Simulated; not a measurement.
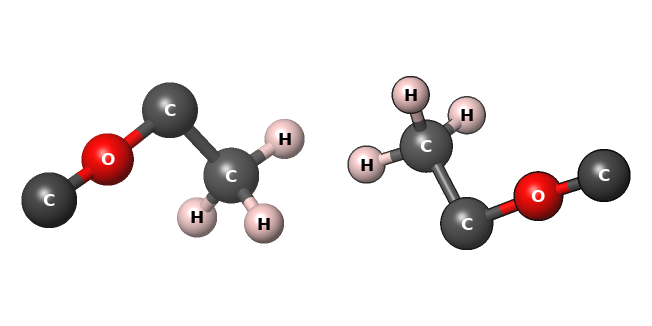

Both panels show the same species.

Charge −1, singlet. The geometry was computed by an optimisation with PBE0-D4/def2-TZVPD. No frequency run is at hand to confirm it as a minimum.

Which formula does it have?

Answer. C3H3O(-), 7 atoms: 3 carbon, 3 hydrogen and 1 oxygen.

Count the bonded pairs by element.

Answer. 3 C–H, 2 C–O, 1 C–C. Sticks follow a distance rule.

Run time: the PBE0-D4/def2-TZVPD run behind this (7 atoms in its input) took 23 s of wall time on 2 threads of Arm Neoverse V1. The host was shared, and the program was a development build.
